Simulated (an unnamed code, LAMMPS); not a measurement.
# Electronic structure of Cu34Fe29Al37 (at. %) with crystalline order left by the classical run (73 atoms), part 2 of 2

Wanted: forces and levels of Cu34Fe29Al37 (at. %) with crystalline order left by the classical run (73 atoms).

unnamed code; Kohn-Sham DFT, LDA, PAW (set soft_2), plane waves.

The cell: 25 Cu, 21 Fe and 27 Al. The quench rate of 10 K/ps far exceeds what a furnace or splat quench reaches. The network of bonds at the start is that of the classical potential that made the cell.

So far: The starting structure; How the cell was made; Plane-wave single point.

## 3. Plane-wave single point (continued)

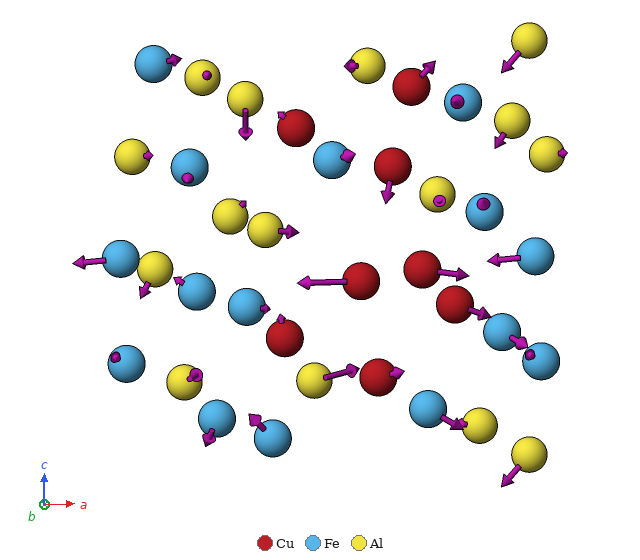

Forces as arrows; the longest in the cell is 0.986 eV/Å. Drawn is a slice 5 Å thick, seen along the normal of the ac plane.

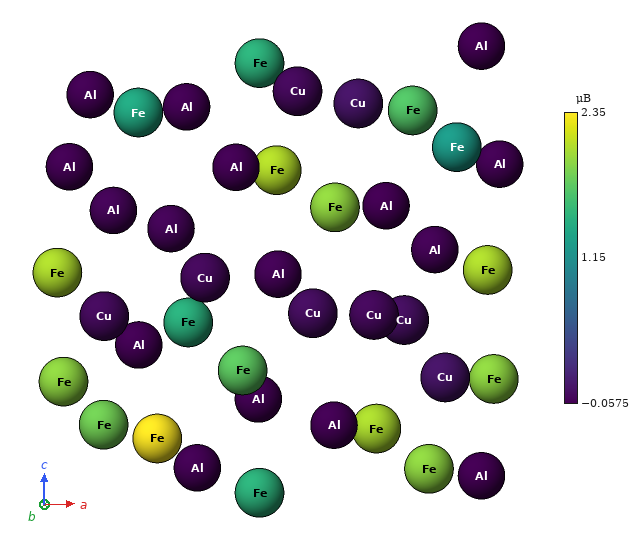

Atoms coloured by their magnetic moment. Drawn is a slice 5 Å thick, seen along the normal of the ac plane.

Magnetic moments by element and coordination:

| element | coordination | atoms | mean moment (μB) | spread | least | most |
| --- | --- | --- | --- | --- | --- | --- |
| Al | all | 27 | -0.0379 | 0.0107 | -0.0575 | -0.0155 |
| Al | 12 | 4 | -0.038 | 0.0078 | -0.0467 | -0.0291 |
| Al | 13 | 9 | -0.0305 | 0.0107 | -0.0467 | -0.0155 |
| Al | 14 | 14 | -0.0427 | 0.0084 | -0.0575 | -0.0281 |
| Cu | all | 25 | 0.0211 | 0.0234 | -0.0053 | 0.0767 |
| Cu | 9 | 1 | 0.0148 | 0 | 0.0148 | 0.0148 |
| Cu | 11 | 2 | 0.0281 | 0.0244 | 0.0037 | 0.0526 |
| Cu | 12 | 4 | 0.0042 | 0.0016 | 0.002 | 0.0062 |
| Cu | 13 | 13 | 0.0244 | 0.0244 | -0.0053 | 0.0767 |
| Cu | 14 | 5 | 0.0244 | 0.0255 | 0.0078 | 0.0748 |
| Fe | all | 21 | 1.77 | 0.295 | 1.27 | 2.35 |
| Fe | 12 | 3 | 1.62 | 0.179 | 1.40 | 1.84 |
| Fe | 13 | 7 | 1.77 | 0.253 | 1.37 | 2.09 |
| Fe | 14 | 11 | 1.82 | 0.329 | 1.27 | 2.35 |

Density of states as counts of states in windows of 1 eV (from the Fermi level), total and the larger projections:

| from (eV) | to (eV) | total up | total down | Cu d | Fe d | Al p | Al s | Cu s |
| --- | --- | --- | --- | --- | --- | --- | --- | --- |
| -14 | -10 | 0.0 | 0.0 | 0.0 | 0.0 | 0.0 | 0.0 | 0.0 |
| -10 | -9 | 1.6 | 1.5 | 0.0 | 0.0 | 0.4 | 1.1 | 0.6 |
| -9 | -8 | 3.4 | 3.3 | 0.0 | 0.0 | 1.6 | 2.3 | 1.4 |
| -8 | -7 | 5.5 | 5.6 | 0.2 | 0.2 | 3.3 | 3.5 | 2.2 |
| -7 | -6 | 8.8 | 8.4 | 1.0 | 0.8 | 5.3 | 5.9 | 2.5 |
| -6 | -5 | 10.8 | 9.8 | 3.3 | 2.2 | 5.8 | 5.3 | 2.8 |
| -5 | -4 | 24.9 | 21.3 | 24.2 | 5.1 | 8.1 | 3.4 | 3.5 |
| -4 | -3 | 70.9 | 62.9 | 101.6 | 14.8 | 10.8 | 2.0 | 2.2 |
| -3 | -2 | 71.9 | 59.4 | 87.0 | 28.9 | 9.8 | 1.8 | 1.7 |
| -2 | -1 | 61.0 | 32.7 | 21.4 | 56.9 | 9.5 | 1.5 | 1.8 |
| -1 | 0 | 22.1 | 41.3 | 5.1 | 42.8 | 8.3 | 1.6 | 2.1 |
| 0 | 1 | 11.6 | 34.4 | 2.1 | 29.7 | 6.8 | 1.8 | 1.9 |
| 1 | 2 | 13.0 | 18.5 | 1.2 | 11.3 | 8.8 | 3.0 | 2.5 |
| 2 | 3 | 12.0 | 13.3 | 0.8 | 4.7 | 7.6 | 3.7 | 2.8 |
| 3 | 4 | 12.8 | 13.3 | 0.5 | 3.3 | 7.8 | 4.1 | 2.9 |
| 4 | 5 | 15.4 | 16.1 | 0.5 | 2.7 | 10.5 | 4.0 | 3.4 |

The stored curve holds about 527 of the 892 electrons; the rest, give or take the few that broadening carries across the Fermi level, lie in deeper levels below its range.

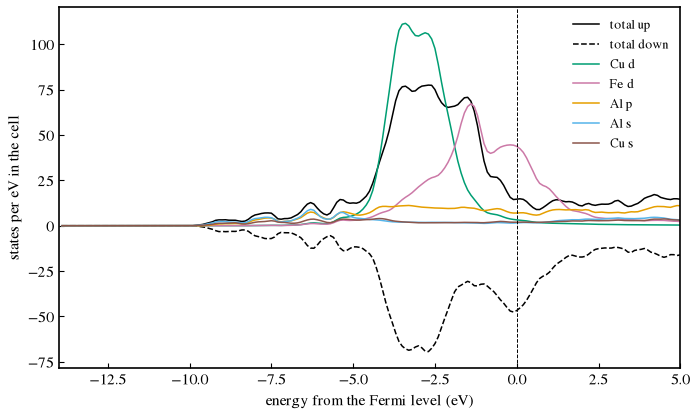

Total and projected density of states, with the broadening of the input. Down spins are drawn downwards.

The levels nearest the highest filled one (over half full), pooled over k-points and spins:

| level less the highest filled one (eV) | occupation |
| --- | --- |
| -0.0121 | 0.532 |
| -0.0106 | 0.528 |
| -0.0038 | 0.511 |
| -0.003 | 0.509 |
| -0.0014 | 0.505 |
| 0 | 0.502 |
| 0.0014 | 0.498 |
| 0.0052 | 0.489 |
| 0.0054 | 0.488 |
| 0.009 | 0.479 |
| 0.0132 | 0.469 |
| 0.0133 | 0.469 |

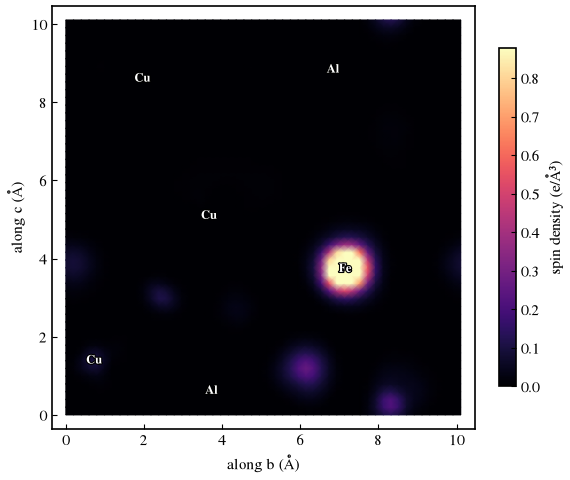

Spin density in the bc plane at fractional x = 0.293, with atoms of Cu and Fe and Al within 0.2 Å of it.

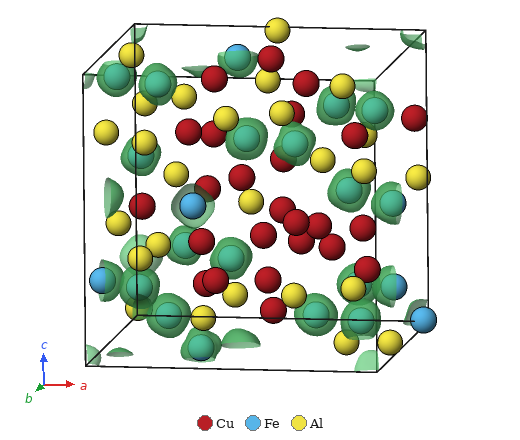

Surface of spin density = 0.27 e/Å³, which holds about 70 % of the integral of its size.

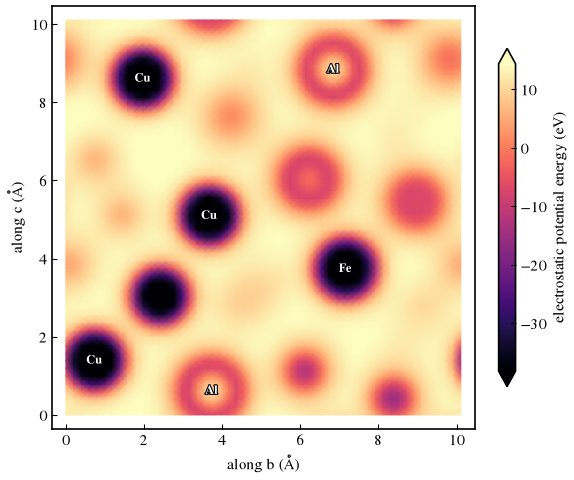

Electrostatic potential energy in the bc plane at fractional x = 0.293, with atoms of Cu and Fe and Al within 0.2 Å of it. With pseudopotentials it is smooth inside the atoms' cores, unlike the true potential.

The cell holds a total moment of 36.5 μB; no search proves this magnetic order the lowest. Within 0.4 eV of the Fermi level the largest share is Fe d (73 % of the projected weight).

## 4. Distances and neighbours

These statistics describe the geometry on which the runs were made.

Density 5.61 g/cm³, 14.14 Å³ an atom.

Pair distribution functions g(r), in bins of 0.2 Å:

| r (Å) | total | Al-Al | Al-Cu | Al-Fe | Cu-Cu | Cu-Fe | Fe-Fe |
| --- | --- | --- | --- | --- | --- | --- | --- |
| 2.20 | 0.03 | 0.00 | 0.00 | 0.00 | 0.27 | 0.00 | 0.00 |
| 2.40 | 1.60 | 0.00 | 0.10 | 3.98 | 4.73 | 0.90 | 0.00 |
| 2.60 | 3.64 | 0.00 | 3.64 | 8.52 | 2.88 | 2.59 | 0.80 |
| 2.80 | 1.97 | 1.41 | 3.35 | 1.12 | 1.33 | 1.43 | 3.05 |
| 3.00 | 1.21 | 3.62 | 0.81 | 0.25 | 0.72 | 0.95 | 2.25 |
| 3.20 | 0.75 | 1.77 | 0.41 | 0.00 | 0.89 | 0.46 | 2.57 |
| 3.40 | 0.44 | 0.29 | 0.52 | 0.25 | 1.04 | 0.40 | 0.17 |
| 3.60 | 0.41 | 0.78 | 0.32 | 0.06 | 1.00 | 0.18 | 0.72 |
| 3.80 | 0.43 | 1.01 | 0.25 | 0.00 | 0.63 | 0.55 | 0.51 |
| 4.00 | 0.72 | 1.12 | 0.65 | 0.05 | 0.82 | 0.88 | 1.52 |
| 4.20 | 1.01 | 1.34 | 0.90 | 0.32 | 0.90 | 1.33 | 2.00 |
| 4.40 | 0.88 | 1.12 | 0.92 | 0.22 | 0.81 | 1.02 | 1.82 |
| 4.60 | 1.03 | 0.85 | 1.26 | 1.02 | 1.30 | 0.80 | 0.79 |
| 4.80 | 1.61 | 1.02 | 1.82 | 2.31 | 1.07 | 1.59 | 0.89 |
| 5.00 | 1.71 | 1.34 | 1.56 | 2.62 | 1.20 | 1.56 | 1.50 |

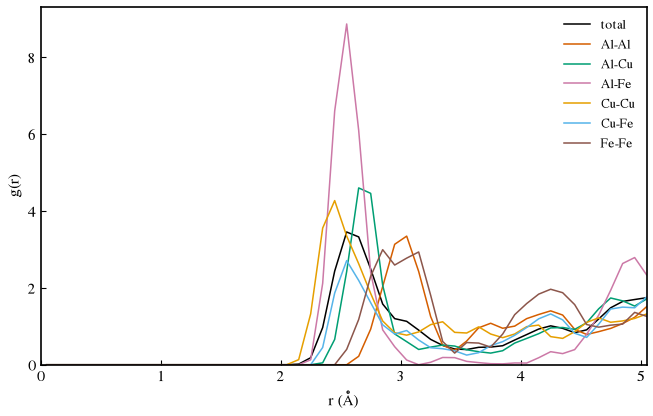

Pair distribution functions, lightly smoothed.

Neighbours by pair of elements; one cutoff, the widest of the pairs' first minima of g(r), serves all pairs of this metal (cutoffs were set anew for this text, so counts can differ from the run's own analysis):

| pair A-B | cutoff (Å) | bonds | mean length (Å) | spread (Å) | shortest (Å) | B about A | A about B |
| --- | --- | --- | --- | --- | --- | --- | --- |
| Al-Al | 3.52 | 58 | 3.05 | 0.163 | 2.76 | 4.30 | 4.30 |
| Al-Cu | 3.52 | 115 | 2.83 | 0.271 | 2.49 | 4.26 | 4.6 |
| Al-Fe | 3.52 | 130 | 2.60 | 0.185 | 2.37 | 4.82 | 6.19 |
| Cu-Cu | 3.52 | 68 | 2.79 | 0.378 | 2.23 | 5.44 | 5.44 |
| Cu-Fe | 3.52 | 67 | 2.82 | 0.302 | 2.43 | 2.68 | 3.19 |
| Fe-Fe | 3.52 | 42 | 3.00 | 0.196 | 2.61 | 4 | 4 |

How many atoms have how many bonded neighbours:

| element | mean | 9 | 11 | 12 | 13 | 14 |
| --- | --- | --- | --- | --- | --- | --- |
| Al | 13.4 | 0 | 0 | 4 | 9 | 14 |
| Cu | 12.7 | 1 | 2 | 4 | 13 | 5 |
| Fe | 13.4 | 0 | 0 | 3 | 7 | 11 |

Bond length by coordination (bonds to H left out):

| element | coordination | atoms | mean bond length (Å) |
| --- | --- | --- | --- |
| Al | 12 | 4 | 2.76 |
| Al | 13 | 9 | 2.84 |
| Al | 14 | 14 | 2.82 |
| Cu | 9 | 1 | 2.63 |
| Cu | 11 | 2 | 2.69 |
| Cu | 12 | 4 | 2.78 |
| Cu | 13 | 13 | 2.82 |
| Cu | 14 | 5 | 2.88 |
| Fe | 12 | 3 | 2.75 |
| Fe | 13 | 7 | 2.76 |
| Fe | 14 | 11 | 2.79 |

First main peaks of g(r), for some of the pairs, lie near 3.0 Å (Al-Al), 2.7 Å (Al-Cu), 2.5 Å (Al-Fe), 2.5 Å (Cu-Cu), 2.6 Å (Cu-Fe) and 2.9 Å (Fe-Fe). Counting bonds as in the table, 52 % of Al atoms have 14, 52 % of Cu atoms have 13 and 52 % of Fe atoms have 14 bonded neighbours.

The surroundings of Cu5, which has 9 bonded neighbours where the commonest count for Cu is 13, nearest first, numbered as they follow in the input and with coordinates relative to it.

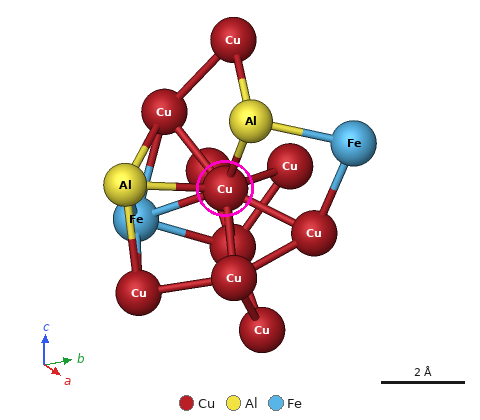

The atoms of the table, within 3.6 Å (arrows a, b, c point along x, y, z); some may hide others; the central atom is ringed.

| atom | x | y | z | distance (Å) | bonds | moment (μB) | Fx | Fy | Fz (eV/Å) |
| --- | --- | --- | --- | --- | --- | --- | --- | --- | --- |
| Cu5 | 0.00 | 0.00 | 0.00 | 0.00 | 9 | 0.01 | -0.08 | -0.52 | -0.21 |
| Cu23 | -0.80 | 2.23 | -0.01 | 2.37 | 12 | 0.00 | -0.26 | 0.40 | 0.16 |
| Cu20 | 1.69 | 1.58 | -0.81 | 2.45 | 13 | 0.03 | -0.21 | 0.24 | -0.02 |
| Cu12 | 1.76 | -0.64 | -1.63 | 2.48 | 12 | 0.01 | 0.35 | -0.59 | -0.07 |
| Cu13 | -1.95 | -0.68 | 1.42 | 2.51 | 14 | 0.01 | 0.38 | -0.12 | -0.27 |
| Cu1 | -1.24 | 0.97 | -2.07 | 2.61 | 13 | 0.04 | 0.17 | 0.17 | -0.19 |
| Al60 | -0.37 | -2.58 | 0.34 | 2.63 | 13 | -0.03 | 0.40 | 0.13 | -0.04 |
| Al67 | 1.39 | -0.13 | 2.24 | 2.64 | 13 | -0.02 | -0.04 | 0.01 | -0.23 |
| Fe35 | -1.95 | -1.36 | -1.26 | 2.69 | 13 | 2.03 | -0.20 | 0.02 | 0.12 |
| Cu16 | 0.12 | -2.37 | -2.32 | 3.32 | 13 | 0.04 | -0.03 | 0.05 | 0.18 |
| Fe40 | 2.26 | 2.26 | 1.62 | 3.58 | 14 | 1.97 | 0.10 | 0.23 | 0.16 |
| Cu8 | -3.23 | 1.34 | -0.83 | 3.59 | 14 | 0.01 | -0.43 | 0.38 | 0.28 |
| Cu15 | 0.99 | 0.63 | -3.42 | 3.62 | 11 | 0.00 | -0.26 | 0.53 | 0.10 |
| Cu24 | -0.82 | 0.53 | 3.50 | 3.63 | 13 | 0.00 | -0.11 | 0.14 | 0.10 |

The column of bonds counts only the pairs Al-Al within 3.52 Å, Al-Cu within 3.52 Å, Al-Fe within 3.52 Å, Cu-Cu within 3.52 Å, Cu-Fe within 3.52 Å, Fe-Fe within 3.52 Å; other neighbours, such as metal atoms beside each other in a compound, aren't counted, and periodic images can show an atom twice.

## 5. Summary of results

| Quantity | Value |
| --- | --- |
| free energy per atom | -3706.2062 eV/atom |
| pressure | -15.87 GPa |
| r.m.s. force component | 0.2712 eV/Å |
| wall time of the 1 DFT run | 13 min |

What this shows: 375 levels are partly filled, by over 2 % (on the run's k-points), as in a metal. The cell holds a total moment of 36.5 μB; no search proves this magnetic order the lowest. Counting bonds as in the table, 52 % of Al atoms have 14, 52 % of Cu atoms have 13 and 52 % of Fe atoms have 14 bonded neighbours.

Caveats: The geometry was minimised with a classical potential after classical dynamics and isn't relaxed at this level: its force components are 0.27 eV/Å r.m.s. The run was spin polarised, started with 21 parallel moments, ending at 36.5 μB in the cell; that starting order needn't be the real material's, and it bears on forces, charges and levels. The classical run held zero pressure, yet DFT finds -16 GPa in this frame, which points to a density or bond lengths far off those of this functional.

Measured cost of this study's runs, whether or not they are used above (Al27Fe21Cu25, 73 atoms), on shared hosts:

| program | run | level | k-mesh | cutoff | hardware | wall time |
| --- | --- | --- | --- | --- | --- | --- |
| unnamed code | SCF and DOS | LDA, spin-polarised | 2×2×2 | 420 eV | 8 threads of Arm Neoverse V1 | 13 min |

[Hosts, paths, dates, database ids (printed as entryN), source tags and the programs' standing remarks are cut or masked in the printed files.]
